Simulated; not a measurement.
```tsv
atom	x (Å)	y (Å)	z (Å)
Al	-0.4513	0.1399	-1.0540
H	-0.6064	-1.8386	-0.2999
H	0.5994	-0.2659	-2.1730
H	-2.0343	0.0928	-1.1897
H	0.7240	-0.0709	1.3071
N	0.2380	1.1223	0.3655
H	-0.1325	-1.6238	0.2831
F	0.9692	-0.9391	1.6945
H	1.0913	1.6520	0.1861
H	-0.3973	1.7315	0.8802
```

Method: RKS PBE0/cc-pVDZ.

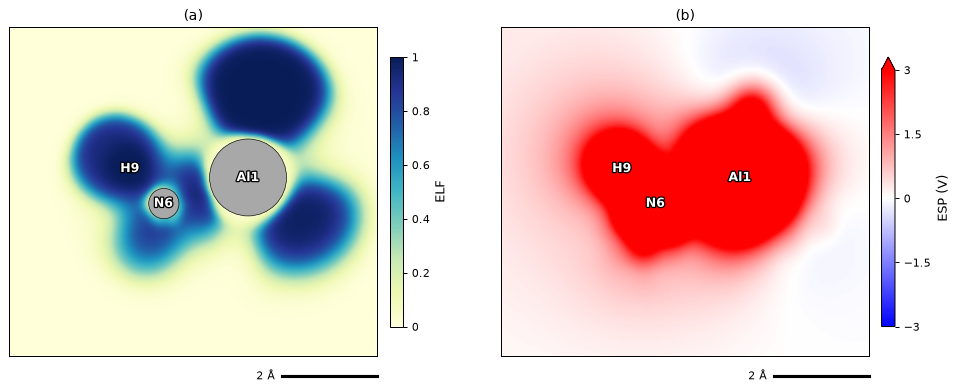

AlH₄N···H₂···HF. (a) ELF; (b) molecular electrostatic potential on the plane of atoms Al1, N6 and H9. Grey discs cover the atomic cores in the ELF map.

Read the bonding off the picture.

Answer.
- The plane passes through Al, N and H nuclei.
- Al–N (1.86 Å): the ELF peaks at about 0.90 in the valence shell of N, 0.7 Å from its nucleus, and is about 0.65 at the midpoint.
- N–H (1.02 Å): the ELF climbs to about 1 towards the hydrogen, as it does in any bond to H (a covalent bond by its length).
- Outside the dense part of the complex the potential is most negative (−0.3 V) near H3, which lies off the plane.

Cost: the PBE0/cc-pVDZ relaxation behind this (10 atoms in its input) took 27 s of wall time on 2 threads of Arm Neoverse V2, with a peak memory of 0.14 GiB. The host was shared, so the time is rough. The program was a development build.
